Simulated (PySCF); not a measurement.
**Run report: C₉H₉FO₂, NMR shielding calculation**

C₉H₉FO₂, SMILES CCOC(=O)c1cccc(F)c1, computed with GIAO PBE0/6-31G* NMR shielding, non-relativistic, gas phase (PySCF 2.14.0).

The geometry comes from this level: GFN2-xTB. Figures and captions count atoms from 1; the log counts them from 0 in places.

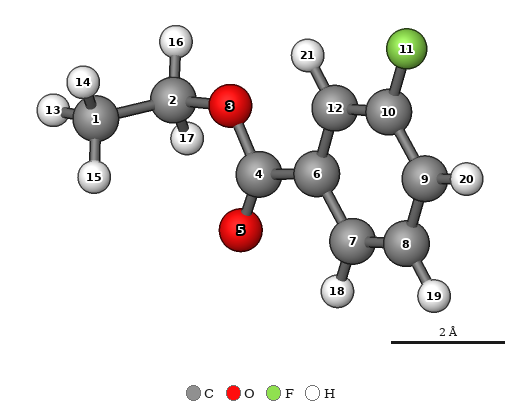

*The input geometry (ball-and-stick view, seen at a tilt; atoms are numbered from 1 in the order of the input).*

Input file:
```
{"job": {"xc": "PBE0", "basis": "6-31G*", "kind": "nmr", "pop": true}, "charge": 0, "multiplicity": 1}
C      3.508906     0.299307    -0.440634
C      2.757416    -0.292099     0.743239
O      1.371091     0.047493     0.700852
C      0.579108    -0.729956    -0.044278
O      0.962523    -1.701359    -0.648592
C     -0.834929    -0.268174    -0.034885
C     -1.775946    -1.008463    -0.746262
C     -3.100911    -0.613941    -0.770137
C     -3.502184     0.522077    -0.086947
C     -2.553318     1.245523     0.615642
F     -2.941881     2.351579     1.281711
C     -1.223856     0.874407     0.657119
H      4.568011     0.078035    -0.346350
H      3.372029     1.377536    -0.473345
H      3.139939    -0.132573    -1.367662
H      3.121497     0.119443     1.686874
H      2.855099    -1.382633     0.747061
H     -1.445019    -1.890127    -1.273117
H     -3.827300    -1.190092    -1.322266
H     -4.529326     0.851551    -0.091723
H     -0.509869     1.459409     1.213227
```

The first line tells a small driver script what to run in PySCF; the rest is the geometry in Å.

Machine: 1 CPU thread, shared host.

Launched with:
```bash
OMP_NUM_THREADS=1 python <driver script> task.json out
```

Output:
```
coarse grid: 18616 points
cycle   1  E = -597.9124579042  dE =  2.225e+00  |g| = 9.808e-01  |ddm| = 4.722e+00
cycle   2  E = -597.5588862538  dE =  3.536e-01  |g| = 1.680e+00  |ddm| = 2.286e+00
cycle   3  E = -598.0804433610  dE = -5.216e-01  |g| = 3.199e-01  |ddm| = 1.653e+00
cycle   4  E = -598.1004832889  dE = -2.004e-02  |g| = 8.846e-02  |ddm| = 3.428e-01
cycle   5  E = -598.1018090103  dE = -1.326e-03  |g| = 2.780e-02  |ddm| = 8.200e-02
cycle   6  E = -598.1019823810  dE = -1.734e-04  |g| = 5.164e-03  |ddm| = 2.921e-02
cycle   7  E = -598.1019880140  dE = -5.633e-06  |g| = 1.601e-03  |ddm| = 5.796e-03
final grid: 183240 points
cycle   8  E = -598.0097006960  dE = -2.853e-05  |g| = 1.354e-02  |ddm| = 3.351e-02
cycle   9  E = -598.0096558385  dE =  4.486e-05  |g| = 2.056e-02  |ddm| = 3.003e-02
cycle  10  E = -598.0097392298  dE = -8.339e-05  |g| = 2.583e-03  |ddm| = 1.893e-02
cycle  11  E = -598.0097404876  dE = -1.258e-06  |g| = 6.342e-04  |ddm| = 2.355e-03
cycle  12  E = -598.0097405640  dE = -7.645e-08  |g| = 1.599e-04  |ddm| = 6.846e-04
cycle  13  E = -598.0097405693  dE = -5.210e-09  |g| = 4.104e-05  |ddm| = 1.727e-04
cycle  14  E = -598.0097405696  dE = -3.567e-10  |g| = 1.719e-05  |ddm| = 5.398e-05
```

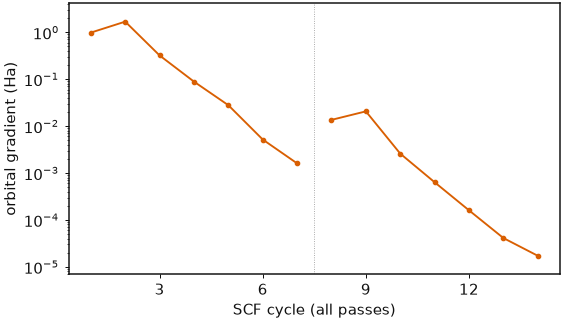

*Convergence of the self-consistent field: orbital gradient against the SCF cycle. The dotted line marks the change from a coarse to the final integration grid.*

The first 7 cycles use a coarse grid, the final grid takes over at cycle 8, and the field converges after 14 cycles in all.

```
converged SCF energy = -598.0097405696

GIAO shielding tensors (ppm)
atom      isotropic    diamagn.    paramagn.     s11        s22        s33       span
  0 C      180.456     248.930     -68.474    162.853    183.082    195.434     32.581
  1 C      137.038     238.926    -101.887     99.903    134.479    176.733     76.830
  2 O      157.231     401.149    -243.918      4.308    208.394    258.990    254.682
  3 C       39.647     251.225    -211.579    -45.762     75.441     89.261    135.024
  4 O      -28.919     402.032    -430.951   -276.849   -163.591    353.682    630.530
  5 C       69.083     256.053    -186.971    -12.947     53.539    166.656    179.604
  6 C       74.912     261.297    -186.385    -19.522     53.131    191.125    210.647
  7 C       72.428     257.973    -185.545    -20.803     53.716    184.372    205.175
  8 C       80.940     258.720    -177.780      2.683     61.030    179.108    176.425
  9 C       38.662     251.755    -213.093    -36.339     50.858    101.467    137.807
 10 F      302.123     471.917    -169.794    221.891    309.144    375.335    153.443
 11 C       83.229     264.620    -181.390     11.324     58.379    179.984    168.661
 12 H       31.503      28.519       2.983     27.784     28.369     38.354     10.570
 13 H       31.107      30.163       0.944     27.150     29.795     36.376      9.226
 14 H       30.612      29.904       0.708     25.876     31.103     34.859      8.983
 15 H       28.344      29.388      -1.044     23.135     28.636     33.262     10.127
 16 H       27.122      28.864      -1.742     23.219     27.176     30.970      7.751
 17 H       24.233      32.790      -8.557     19.742     24.094     28.862      9.121
 18 H       24.820      27.037      -2.216     20.998     25.780     27.682      6.684
 19 H       25.217      25.462      -0.244     21.769     25.619     28.263      6.494
 20 H       24.662      35.034     -10.372     19.602     23.933     30.452     10.850
```

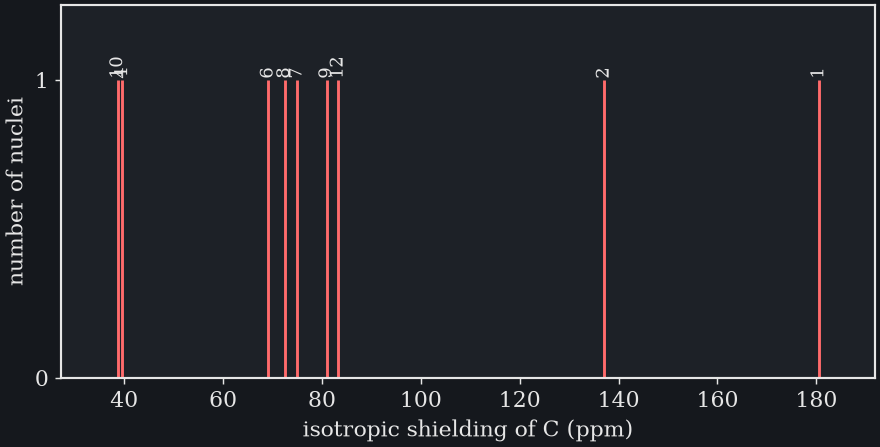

*Isotropic shieldings of the carbon nuclei in this fixed geometry, labelled by atom number; shielding grows to the right, so chemical shift grows to the left.*

The least shielded is C10 (38.7 ppm), the most shielded C1 (180.5 ppm).

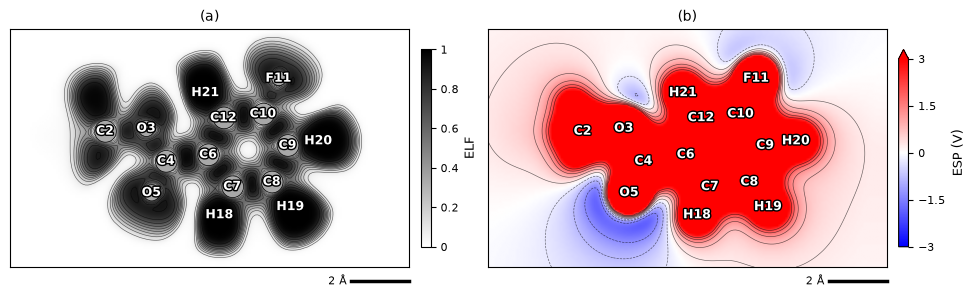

*(a) electron localisation function; (b) molecular electrostatic potential on the plane of atoms C9, C10 and F11. Grey discs, where drawn, cover atomic cores.*

Atoms in the plane: C, O, F and H. C–O (1.21 Å): the ELF peaks at about 0.85 between the atoms (a double or triple bond). C–C (1.38 Å): the ELF peaks at about 0.95 between the atoms, which marks a shared electron pair. C–H (1.08 Å): the ELF climbs to about 1 towards the hydrogen, as it does in any bond to H (a covalent bond by its length).

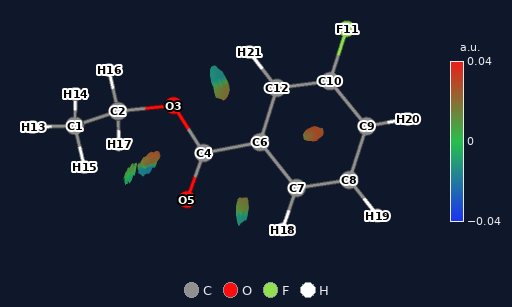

*Non-covalent interaction (NCI) plot: the surface where the reduced density gradient is 0.5, for densities under 0.05 a.u., coloured by sign(λ₂)ρ; seen at a tilt.*

Summary:

| quantity | value |
| --- | --- |
| outcome | converged |
| total energy | −598.009741 hartree |
| HOMO | −7.16 eV |
| LUMO | −1.20 eV |
| dipole moment | 0.55 D |
| isotropic shielding, C | 38.7 to 180.5 ppm |
| isotropic shielding, O | −28.9 to 157.2 ppm |
| isotropic shielding, F | 302.1 ppm |
| isotropic shielding, H | 24.2 to 31.5 ppm |
| wall time | 54 s |
| peak memory | 1 GiB |

Hardware used: one thread of Arm Neoverse V1. The machine was shared with other jobs.
